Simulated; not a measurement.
# BiB2: one candidate of a structure search, part 2 of 3

The task: take a trial cell of BiB2 to zero force and stress.

DFT PBE, scalar-relativistic, plane waves, PAW. Earlier steps stand in the parts before.

**3. Coarse relaxation**

input.yaml reads:

```yaml
crystal:
  lattice:
    - [6.3062977, 0.0, 0.0]
    - [0.0, 6.3062977, 0.0]
    - [0.0, 0.0, 2.31242158]
  atoms:
    - { symbol: B, position: [0.17679539, 0.32320461, 0.0] }
    - { symbol: B, position: [0.32320461, 0.82320461, 0.0] }
    - { symbol: B, position: [0.82320461, 0.67679539, 0.0] }
    - { symbol: B, position: [0.67679539, 0.17679539, 0.0] }
    - { symbol: Bi, position: [0.0, 0.0, 0.0] }
    - { symbol: Bi, position: [0.5, 0.5, 0.0] }
basis:
  ecutwfc: 420
kpoints:
  mp_grid: { grid: [4, 4, 8] }
hamiltonian:
  xc: pbe
scf:
  occupations: { method: gaussian, width: 0.1 }
  lower_state_search: "off"
output:
  forces: true
  stress: true
  eigenvalues: true
relax:
  adjacent_minimum: "off"
  f_tol: 0.04
  max_steps: 70
  cell: { stress_tol: 0.4 }
```

On the command line:

```console
dft run input.yaml --threads 1 --pin off --max-ram 2560MiB --backend cpu --events-out ev --progress --plain --runs-dir out
```

Log:

```text
Warning: RAYON_NUM_THREADS=1 ignored (pool sized by the plan → 1); use --threads N
Engine: dft, aarch64-unknown-linux-gnu
Pseudopotentials: kind: paw
Pseudopotential: B, paw, valence charge 3, recommended cutoff 420 eV (normal), B.paw
Pseudopotential: Bi, paw, valence charge 15, recommended cutoff 420 eV (normal), Bi.paw
Functional definition: PBE
  parameter kappa = 0.804
  parameter beta = 0.06672455060314922
  exchange = pbe_x(kappa = kappa, mu = beta*pi^2/3)
  correlation = pbe_c(beta = beta)
Crystal: 6 atoms, lattice volume = 91.964 Å³
Basis set: ecut = 420 eV, 1779 PW (Γ), exchange–correlation on 90×90×32 points (8 copies of the dense FFT grid, shifted against one another)
Bands: 27, of which v1, the nominal top of the filled ones, is band 21 counted from 1 (20 counted from 0)
Symmetry: 16 space group operations
Space group: P4/mbm (ITA 127), of the structure as read, at distance tolerance 4.5e-5 Å
k-points: 30 of 128
Non-local potential: B, projectors of the file, l = 0: 2, l = 1: 2, l = 2: 1
Non-local potential: Bi, projectors of the file, l = 0: 2, l = 1: 2, l = 2: 2, l = 3: 2
PAW form: soft (Blöchl's): semilocal exchange-correlation on the pseudo side does not see the compensation charge
PAW one-centre angular grid: B, 110 points (default); XC on 64 Gauss nodes
PAW one-centre angular grid: Bi, 590 points (default); XC on 64 Gauss nodes
Initial density: superposition of atomic densities (neutral atoms: chi_scale 0, normalization atom), corrected by the library's trained network
Initial wavefunctions: pseudopotential atomic-orbital guess
Functional: x = pbe(κ = 0.804, μ = 0.2195149727645171), c = pbe(β = 0.06672455060314922)
SCF iter   1: F=—  HF=-25396.778270 eV  |F-HF|=—  |Δ(HF+E_count)|=         —  Δρ=6.18e-3  dr2=4.50e-2  ethr=1.77e-3  ⟨swp⟩=6.8  Hψ=3895  notcnv=0
preconditioner: auto → Resta (q_TF=auto, 2.394 Å⁻¹)  ε∞=5.7  [insulator: Δε(μ)=0.267 eV  Ē_g=8.402 eV  σ=0.100 eV  W_gap=0.94  n_scr=20 (ndim 8)  ℏωp=18.2 eV  f_vac=0.000  D(μ)=0.35/eV (n_scr^D=0)  ε∞_Penn≈5.7]
SCF iter   2: F=—  HF=-25396.773175 eV  |F-HF|=—  |Δ(HF+E_count)|=   5.09e-3  Δρ=3.53e-3  dr2=1.48e-2  ethr=1.07e-4  ⟨swp⟩=1.4  Hψ=1185  notcnv=0
SCF iter   3: F=—  HF=-25396.770008 eV  |F-HF|=—  |Δ(HF+E_count)|=   3.17e-3  Δρ=4.78e-4  dr2=2.39e-4  ethr=3.52e-5  ⟨swp⟩=2.0  Hψ=1000  notcnv=0
SCF iter   4: F=—  HF=-25396.770041 eV  |F-HF|=—  |Δ(HF+E_count)|=   3.25e-5  Δρ=1.56e-4  dr2=2.56e-5  ethr=5.70e-7  ⟨swp⟩=2.5  Hψ=1363  notcnv=0
SCF iter   5: F=—  HF=-25396.770058 eV  |F-HF|=—  |Δ(HF+E_count)|=   1.68e-5  Δρ=3.14e-5  dr2=9.44e-7  ethr=6.09e-8  ⟨swp⟩=2.1  Hψ=1031  notcnv=0
SCF iter   6: F=-25396.770058 eV  HF=-25396.770058 eV  |F-HF|=2.26e-8  |Δ(HF+E_count)|=   7.31e-7  Δρ=5.82e-6  dr2=2.84e-8  ethr=2.38e-10  ⟨swp⟩=9.7  Hψ=4289  notcnv=0
SCF 1 converged in 6 iterations: F = -25396.770058 eV  dr2 = 2.84e-8
relax step   1: F+E_penalty+E_count = -25396.77005849 eV  Δ(F+E_penalty+E_count) = +0.000e0 eV  max|allowed force component| = 8.526e-1 eV/Å  Δτ_max = 0.0000 Å  P = +42.223 GPa  Ω = 91.964 Å³  (6 SCF iters, dr2 threshold 1.00e-7 eV, accepted)
Crystal: 6 atoms, lattice volume = 98.392 Å³
Basis set: ecut = 420 eV, 1933 PW (Γ), exchange–correlation on 90×90×32 points (8 copies of the dense FFT grid, shifted against one another)
Initial density: handed on by an earlier stage of this run
Initial wavefunctions: those handed on with the density
iter 1 solved again at ethr=1.01e-4 eV; its pass at ethr=3.10e-3 eV (dr2=4.24e-2 eV) is discarded
SCF iter   1: F=—  HF=-25399.007573 eV  |F-HF|=—  |Δ(HF+E_count)|=         —  Δρ=5.94e-3  dr2=4.30e-2  ethr=1.01e-4  ⟨swp⟩=1.3  Hψ=5198  notcnv=0
preconditioner: auto → Kerker (q_TF=auto, 2.367 Å⁻¹)  [metal: Δε(μ)=0.157 eV  Ē_g=8.015 eV  σ=0.100 eV  W_gap=0.49  n_scr=20 (ndim 8)  ℏωp=17.6 eV  f_vac=0.000  D(μ)=0.71/eV (n_scr^D=4)]
SCF iter   2: F=—  HF=-25398.998231 eV  |F-HF|=—  |Δ(HF+E_count)|=   9.34e-3  Δρ=3.57e-3  dr2=1.63e-2  ethr=1.01e-4  ⟨swp⟩=1.0  Hψ=810  notcnv=0
SCF iter   3: F=—  HF=-25398.992865 eV  |F-HF|=—  |Δ(HF+E_count)|=   5.37e-3  Δρ=5.50e-4  dr2=4.82e-4  ethr=3.88e-5  ⟨swp⟩=2.0  Hψ=1049  notcnv=0
SCF iter   4: F=—  HF=-25398.992976 eV  |F-HF|=—  |Δ(HF+E_count)|=   1.11e-4  Δρ=1.48e-4  dr2=4.14e-5  ethr=1.15e-6  ⟨swp⟩=2.1  Hψ=1084  notcnv=0
SCF iter   5: F=—  HF=-25398.992989 eV  |F-HF|=—  |Δ(HF+E_count)|=   1.26e-5  Δρ=3.92e-5  dr2=3.68e-6  ethr=9.85e-8  ⟨swp⟩=2.0  Hψ=1057  notcnv=0
SCF iter   6: F=-25398.992990 eV  HF=-25398.992990 eV  |F-HF|=1.47e-8  |Δ(HF+E_count)|=   7.22e-7  Δρ=8.35e-6  dr2=5.35e-8  ethr=1.43e-9  ⟨swp⟩=7.1  Hψ=4125  notcnv=0
the search or the solves at the SCF's close seem to have found levels that the self-consistency loop had missed (the run counts 1). By its estimate they hold under 1e-12 electrons; where the run keeps them, the occupations were computed again with them
SCF 2 converged in 6 iterations: F = -25398.992990 eV  dr2 = 5.35e-8
relax step   2: F+E_penalty+E_count = -25398.99298967 eV  Δ(F+E_penalty+E_count) = -2.223e0 eV  max|allowed force component| = 7.890e-1 eV/Å  Δτ_max = 0.0257 Å  P = +25.493 GPa  Ω = 98.392 Å³  energy of the carried Pulay correction = -4.741e-3 eV  (6 SCF iters, dr2 threshold 6.00e-7 eV, accepted)
Crystal: 6 atoms, lattice volume = 108.287 Å³
Basis set: ecut = 420 eV, 2117 PW (Γ), exchange–correlation on 90×90×32 points (8 copies of the dense FFT grid, shifted against one another)
iter 1 solved again at ethr=3.79e-4 eV; its pass at ethr=3.10e-3 eV (dr2=1.59e-1 eV) is discarded
SCF iter   1: F=—  HF=-25400.881812 eV  |F-HF|=—  |Δ(HF+E_count)|=         —  Δρ=1.06e-2  dr2=1.60e-1  ethr=3.79e-4  ⟨swp⟩=1.0  Hψ=5332  notcnv=0
preconditioner: auto → Kerker (q_TF=auto, 2.330 Å⁻¹)  [metal: Δε(μ)=0.094 eV  Ē_g=7.523 eV  σ=0.100 eV  W_gap=0.48  n_scr=20 (ndim 8)  ℏωp=16.7 eV  f_vac=0.000  D(μ)=2.82/eV (n_scr^D=20)]
SCF iter   2: F=—  HF=-25400.853693 eV  |F-HF|=—  |Δ(HF+E_count)|=   2.81e-2  Δρ=6.04e-3  dr2=5.46e-2  ethr=3.79e-4  ⟨swp⟩=1.0  Hψ=811  notcnv=0
preconditioner: auto → Resta (q_TF=auto, 2.330 Å⁻¹)  ε∞=6.0  [insulator: Δε(μ)=0.101 eV  Ē_g=7.515 eV  σ=0.100 eV  W_gap=0.51  n_scr=20 (ndim 8)  ℏωp=16.7 eV  f_vac=0.000  D(μ)=2.61/eV (n_scr^D=12)  ε∞_Penn≈6.0]
SCF iter   3: F=—  HF=-25400.840304 eV  |F-HF|=—  |Δ(HF+E_count)|=   1.34e-2  Δρ=9.80e-4  dr2=1.25e-3  ethr=1.30e-4  ⟨swp⟩=2.0  Hψ=1012  notcnv=0
SCF iter   4: F=—  HF=-25400.840625 eV  |F-HF|=—  |Δ(HF+E_count)|=   3.21e-4  Δρ=2.19e-4  dr2=6.52e-5  ethr=2.97e-6  ⟨swp⟩=2.0  Hψ=1076  notcnv=0
SCF iter   5: F=—  HF=-25400.840695 eV  |F-HF|=—  |Δ(HF+E_count)|=   7.00e-5  Δρ=5.26e-5  dr2=2.86e-6  ethr=1.55e-7  ⟨swp⟩=2.8  Hψ=1435  notcnv=0
SCF iter   6: F=-25400.840698 eV  HF=-25400.840698 eV  |F-HF|=1.97e-7  |Δ(HF+E_count)|=   2.95e-6  Δρ=1.35e-5  dr2=2.68e-7  ethr=1.43e-9  ⟨swp⟩=7.6  Hψ=4082  notcnv=0
the search or the solves at the SCF's close seem to have found levels that the self-consistency loop had missed (the run counts 1). By its estimate they hold under 1e-12 electrons; where the run keeps them, the occupations were computed again with them
SCF 3 converged in 6 iterations: F = -25400.840698 eV  dr2 = 2.68e-7
relax step   3: F+E_penalty+E_count = -25400.84069825 eV  Δ(F+E_penalty+E_count) = -1.848e0 eV  max|allowed force component| = 6.617e-1 eV/Å  Δτ_max = 0.1403 Å  P = +9.309 GPa  Ω = 108.287 Å³  energy of the carried Pulay correction = -1.145e-2 eV  (6 SCF iters, dr2 threshold 6.00e-7 eV, accepted)
[... from here on, the SCF cycles and remarks between the steps are left out ...]
relax step   4: F+E_penalty+E_count = -25402.43547233 eV  Δ(F+E_penalty+E_count) = -1.595e0 eV  max|allowed force component| = 1.317e0 eV/Å  Δτ_max = 0.1952 Å  P = +1.543 GPa  Ω = 110.943 Å³  energy of the carried Pulay correction = -1.314e-2 eV  (7 SCF iters, dr2 threshold 6.00e-7 eV, accepted)
relax step   5: F+E_penalty+E_count = -25404.80950144 eV  Δ(F+E_penalty+E_count) = -2.374e0 eV  max|allowed force component| = 1.995e0 eV/Å  Δτ_max = 0.1953 Å  P = -2.207 GPa  Ω = 109.188 Å³  energy of the carried Pulay correction = -1.203e-2 eV  (6 SCF iters, dr2 threshold 6.00e-7 eV, accepted)
relax step   6: F+E_penalty+E_count = -25407.19032062 eV  Δ(F+E_penalty+E_count) = -2.381e0 eV  max|allowed force component| = 3.482e-1 eV/Å  Δτ_max = 0.1956 Å  P = +0.300 GPa  Ω = 106.206 Å³  energy of the carried Pulay correction = -1.009e-2 eV  (7 SCF iters, dr2 threshold 6.00e-7 eV, accepted)
relax step   7: F+E_penalty+E_count = -25407.16957057 eV  Δ(F+E_penalty+E_count) = +2.075e-2 eV  max|allowed force component| = 2.609e0 eV/Å  Δτ_max = 0.0583 Å  P = +6.312 GPa  Ω = 102.371 Å³  energy of the carried Pulay correction = -7.519e-3 eV  (6 SCF iters, dr2 threshold 6.00e-7 eV, rejected (line search))
relax step   8: F+E_penalty+E_count = -25407.39234074 eV  Δ(F+E_penalty+E_count) = -2.020e-1 eV  max|allowed force component| = 1.646e-1 eV/Å  Δτ_max = 0.0004 Å  P = +0.630 GPa  Ω = 105.170 Å³  energy of the carried Pulay correction = -9.407e-3 eV  (7 SCF iters, accepted)
relax step   9: F+E_penalty+E_count = -25407.62824430 eV  Δ(F+E_penalty+E_count) = -2.359e-1 eV  max|allowed force component| = 1.252e-1 eV/Å  Δτ_max = 0.0018 Å  P = +1.226 GPa  Ω = 103.806 Å³  energy of the carried Pulay correction = -8.494e-3 eV  (6 SCF iters, dr2 threshold 6.00e-7 eV, accepted)
relax step  10: F+E_penalty+E_count = -25407.74443181 eV  Δ(F+E_penalty+E_count) = -1.162e-1 eV  max|allowed force component| = 3.154e-2 eV/Å  Δτ_max = 0.0081 Å  P = -1.039 GPa  Ω = 105.719 Å³  energy of the carried Pulay correction = -9.771e-3 eV  (5 SCF iters, dr2 threshold 6.00e-7 eV, accepted)
relax step  11: F+E_penalty+E_count = -25407.74397649 eV  Δ(F+E_penalty+E_count) = +4.553e-4 eV  max|allowed force component| = 2.951e-2 eV/Å  Δτ_max = 0.0154 Å  P = +2.242 GPa  Ω = 101.557 Å³  energy of the carried Pulay correction = -6.960e-3 eV  (6 SCF iters, dr2 threshold 6.00e-7 eV, rejected (line search))
relax step  12: F+E_penalty+E_count = -25407.76417281 eV  Δ(F+E_penalty+E_count) = -1.974e-2 eV  max|allowed force component| = 4.291e-3 eV/Å  Δτ_max = 0.0080 Å  P = +0.038 GPa  Ω = 104.112 Å³  energy of the carried Pulay correction = -8.699e-3 eV  (7 SCF iters, accepted)
relax step  13: F+E_penalty+E_count = -25407.91411207 eV  Δ(F+E_penalty+E_count) = -1.499e-1 eV  max|allowed force component| = 9.051e-3 eV/Å  Δτ_max = 0.0000 Å  P = +1.732 GPa  Ω = 104.112 Å³  stress off target by 4.53e0 GPa  SCF on the basis re-selected at this cell (its energy is not comparable with the rows above)  (6 SCF iters)
relax step  14: F+E_penalty+E_count = -25407.94951359 eV  Δ(F+E_penalty+E_count) = -3.540e-2 eV  max|allowed force component| = 1.067e-2 eV/Å  Δτ_max = 0.0017 Å  P = +0.666 GPa  Ω = 105.798 Å³  energy of the carried Pulay correction = -1.043e-3 eV  (5 SCF iters, dr2 threshold 6.00e-7 eV, accepted)
relax step  15: F+E_penalty+E_count = -25407.95847297 eV  Δ(F+E_penalty+E_count) = -8.959e-3 eV  max|allowed force component| = 3.514e-2 eV/Å  Δτ_max = 0.0011 Å  P = -0.208 GPa  Ω = 107.639 Å³  energy of the carried Pulay correction = -2.284e-3 eV  (5 SCF iters, dr2 threshold 6.00e-7 eV, accepted)
relax step  16: F+E_penalty+E_count = -25407.95958164 eV  Δ(F+E_penalty+E_count) = -1.109e-3 eV  max|allowed force component| = 1.380e-2 eV/Å  Δτ_max = 0.0006 Å  P = +0.006 GPa  Ω = 107.185 Å³  energy of the carried Pulay correction = -1.961e-3 eV  (4 SCF iters, dr2 threshold 6.00e-7 eV, accepted)
Basis set: ecut = 420 eV, 2067 PW (Γ), exchange–correlation on 80×80×48 points (8 copies of the dense FFT grid, shifted against one another)
iter 1 solved again at ethr=6.62e-8 eV; its pass at ethr=3.10e-3 eV (dr2=2.78e-5 eV) is discarded
SCF iter   1: F=—  HF=-25407.961145 eV  |F-HF|=—  |Δ(HF+E_count)|=         —  Δρ=2.27e-4  dr2=1.85e-6  ethr=6.62e-8  ⟨swp⟩=3.9  Hψ=6338  notcnv=0
preconditioner: auto → Kerker (q_TF=auto, 2.334 Å⁻¹)  [metal: Δε(μ)=0.046 eV  Ē_g=16.053 eV  σ=0.100 eV  W_gap=0.25  n_scr=22 (ndim 8)  ℏωp=23.2 eV  f_vac=0.000  D(μ)=3.66/eV (n_scr^D=30)]
SCF iter   2: F=—  HF=-25407.961553 eV  |F-HF|=—  |Δ(HF+E_count)|=   4.07e-4  Δρ=1.16e-4  dr2=5.47e-7  ethr=4.40e-9  ⟨swp⟩=2.1  Hψ=1064  notcnv=0
SCF iter   3: F=—  HF=-25407.961692 eV  |F-HF|=—  |Δ(HF+E_count)|=   1.39e-4  Δρ=3.75e-6  dr2=1.79e-8  ethr=1.30e-9  ⟨swp⟩=2.0  Hψ=1146  notcnv=0
SCF iter   4: F=—  HF=-25407.961692 eV  |F-HF|=—  |Δ(HF+E_count)|=   3.41e-8  Δρ=2.02e-6  dr2=4.77e-9  ethr=9.14e-12  ⟨swp⟩=7.7  Hψ=3997  notcnv=0
SCF iter   5: F=-25407.961692 eV  HF=-25407.961692 eV  |F-HF|=1.46e-10  |Δ(HF+E_count)|=   1.94e-8  Δρ=3.09e-7  dr2=5.49e-11  ethr=9.14e-12  ⟨swp⟩=4.7  Hψ=2599  notcnv=0
SCF 17 converged in 5 iterations: F = -25407.961692 eV  dr2 = 5.49e-11
relax step  17: F+E_penalty+E_count = -25407.96169183 eV  Δ(F+E_penalty+E_count) = -2.110e-3 eV  max|allowed force component| = 1.343e-2 eV/Å  Δτ_max = 0.0000 Å  P = +0.000 GPa  Ω = 107.185 Å³  stress off target by 4.86e-2 GPa  SCF on the basis re-selected at this cell (its energy is not comparable with the rows above)  (5 SCF iters)
basis re-selected at this cell: Δ(F+E_penalty+E_count) = -2.110e-3 eV, ΔP = -0.006 GPa vs the last step (what re-selecting the basis moved, of the pressure what is left beyond the Pulay correction that the steps carried, after the strain that the cell walked since its last selection, with what the two solves' SCF thresholds leave and, on support functions, any second-order correction that the steps lacked; it is no measure of the basis error at this ecutwfc). The dense FFT grid was sized anew with the basis: this SCF ran on 40×40×24 points, the steps before it on 40×40×20, so part of this shift can come from that change (see relax.cell in the input reference). This SCF's stress stands 4.86e-2 GPa from its target on what of the cell is left free (relax.cell.stress_tol is 4.00e-1 GPa) and its largest allowed force component is 1.34e-2 eV/Å (relax.f_tol is 4.00e-2 eV/Å): within both
SCF converged after 5 iterations
Free energy (F): -25407.961692 eV
Harris-Foulkes:  -25407.961692 eV  (|F-HF|=1.46e-10)
Internal energy: -25407.943377 eV  (E = F + TS)
E sigma→0 (E₀):  -25407.952534 eV
Entropy (-TS):   -0.018315 eV (-3.052 meV/atom)
Fermi energy:    8.628932 eV
--- Per-component energies (eV) ---
  E_band       = -212.591228
  E_kinetic    = 775.308118
  E_local      = -3376.826540  (includes V_loc(G=0)·N_el)
  E_nonlocal   = 1174.883550
  E_hartree    = 1114.121502
  E_xc         = -420.150967
  E_vxc        = -427.158772  (∫ρ·V_xc dr)
  E_paw        = -21644.086646  (= ΣΔE_a)
  E_vpaw       = -587.039620  (= ΣTr[D̂ρ^β])
  E_aug_tail   = -0.000916  (compensation charges beyond the density's cutoff)
  E_ewald      = -3031.191477
  E_smearing   = -0.018315  (= −TS)
  E_closure    = -0.000000  (closes the sum)
  Σ components = -25407.961692   (vs F -25407.961692, Δ=0.00e0)
--- Forces (eV/Å), atoms counted from 1 ---
  atom   1  B      0.01343196    -0.01343196     0.00000000
  atom   2  B     -0.01343196    -0.01343196     0.00000000
  atom   3  B     -0.01343196     0.01343196     0.00000000
  atom   4  B      0.01343196     0.01343196     0.00000000
  atom   5  Bi    -0.00000000    -0.00000000     0.00000000
  atom   6  Bi     0.00000000    -0.00000000     0.00000000
  max |Σ_I F_I| component: 2.78e-17 eV/Å
--- Stress (GPa, compression-positive) ---
        0.024420       0.000000       0.000000
        0.000000       0.024420       0.000000
        0.000000       0.000000      -0.048585
  P = ⅓ Tr σ = 0.0001 GPa (0.001 kbar)
--- Band table (eV; the first three rows and the last of 30) ---
  k-point 0: bands = ["-14.6074", "-14.5939", "-14.2660", "-14.2338", "-14.1913", "-14.1620", "-14.1620", "-14.1579", "-14.1579", "-14.1534", "-4.8201", "-3.3470", "0.3520", "1.6727", "1.9680", "1.9680", "4.6557", "4.6557", "7.3826", "9.9842", "10.0661", "11.0892", "12.3474", "13.1727", "13.1727", "14.7723", "15.0677"]
  k-point 1: bands = ["-14.5323", "-14.5177", "-14.2624", "-14.2309", "-14.1889", "-14.1889", "-14.1882", "-14.1841", "-14.1841", "-14.1508", "-4.5962", "-3.1149", "0.4993", "1.8228", "2.1606", "2.1606", "4.8332", "4.8332", "7.4824", "8.7497", "10.0648", "10.2992", "12.4564", "12.5810", "13.3810", "13.3810", "13.9098"]
  k-point 2: bands = ["-14.3503", "-14.3324", "-14.2539", "-14.2531", "-14.2531", "-14.2467", "-14.2467", "-14.2240", "-14.1808", "-14.1448", "-3.9474", "-2.4331", "0.9084", "2.2443", "2.6854", "2.6854", "5.3020", "5.3020", "6.3459", "7.6329", "8.8692", "9.1788", "9.9084", "11.9321", "11.9321", "12.2683", "12.7453"]
  k-point 29: bands = ["-14.3436", "-14.3436", "-14.3329", "-14.3329", "-14.2272", "-14.2272", "-14.1563", "-14.1563", "-14.0765", "-14.0765", "-1.5446", "-1.5446", "0.7580", "0.7580", "4.3609", "4.3609", "5.8576", "5.8576", "6.4846", "6.4846", "8.0006", "8.0006", "8.1640", "8.1640", "9.9736", "9.9736", "11.5282"]
--- Relaxed structure (15 steps of the walk, 13 accepted, 2 SCFs on fresh bases) ---
  F+E_penalty+E_count = -25407.96169183 eV   max|allowed force component| = 1.343e-2 eV/Å   (the final SCF, on the basis selected at the relaxed cell)
  cell:  # Å, volume = 107.1855 Å³
    - [5.9318340239284995, 4.036152462294216e-33, 0.0]
    - [5.112459785572673e-33, 5.9318340239284995, 0.0]
    - [0.0, 0.0, 3.046196856929743]
  atoms:
    - { symbol: B, position: [0.09481713185765524, 0.4051828681423447, 0.0] }
    - { symbol: B, position: [0.4051828681423447, 0.9051828681423447, 0.0] }
    - { symbol: B, position: [0.9051828681423447, 0.5948171318576552, 0.0] }
    - { symbol: B, position: [0.5948171318576552, 0.09481713185765524, 0.0] }
    - { symbol: Bi, position: [-3.3310221133243756e-18, -2.1160944780129457e-18, 0.0] }
    - { symbol: Bi, position: [0.5, 0.5, 0.0] }
```

It took 87 s on 1 thread of Arm Neoverse V2, shared host; peak memory 0.39 GiB.

The steps of the relaxation:

```csv
step,energy from step 1 (eV/cell),largest force component (eV/Å),pressure (GPa),volume (Å³)
1,0.0000,0.8526,42.22,91.96
2,-2.2229,0.7890,25.49,98.39
3,-4.0706,0.6617,9.31,108.29
4,-5.6654,1.3170,1.54,110.94
5,-8.0394,1.9950,-2.21,109.19
6,-10.4203,0.3482,0.30,106.21
7,-10.3995,2.6092,6.31,102.37
8,-10.6223,0.1646,0.63,105.17
9,-10.8582,0.1252,1.23,103.81
10,-10.9744,0.0315,-1.04,105.72
11,-10.9739,0.0295,2.24,101.56
12,-10.9941,0.0043,0.04,104.11
13,-11.1441,0.0091,1.73,104.11
14,-11.1795,0.0107,0.67,105.80
15,-11.1884,0.0351,-0.21,107.64
16,-11.1895,0.0138,0.01,107.19
17,-11.1916,0.0134,0.00,107.19
```

Step 1 is the start. Steps 13, 17 each repeat the geometry before them on a plane-wave basis chosen anew, so the energy can jump there without any move. Steps 7, 11 were tried and not accepted.

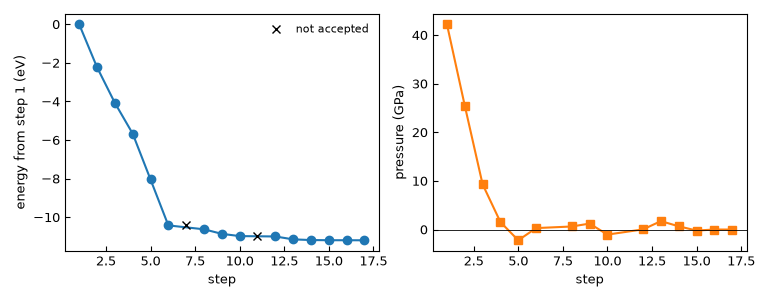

Energy and pressure along the relaxation.

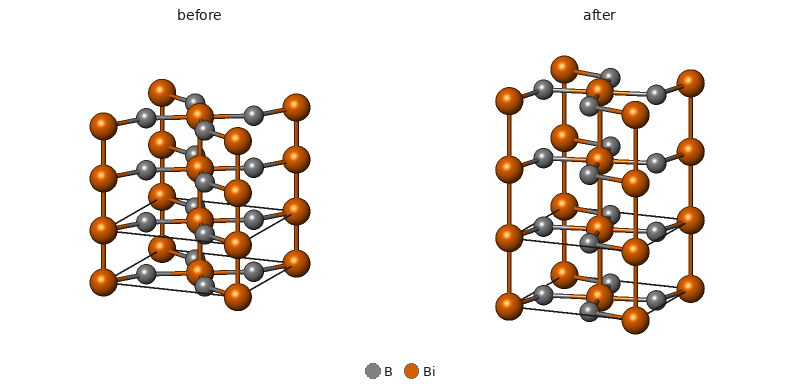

The structure before (left) and after (right) the relaxation, drawn at the same scale.

|  | before | after | change |
| --- | --- | --- | --- |
| a (Å) | 6.306 | 5.932 | -5.9 % |
| b (Å) | 6.306 | 5.932 | -5.9 % |
| c (Å) | 2.312 | 3.046 | +31.7 % |
| volume (Å³/atom) | 15.33 | 17.86 | +16.6 % |
| shortest distance (Å) | 2.312 | 1.591 | -31.2 % |
| space group (0.01 Å) | P4/mbm | P4/mbm | same |

The run keeps the 16 symmetry operations of the start, so it could not have lowered the symmetry.

(Part 2 of 3 ends here.)
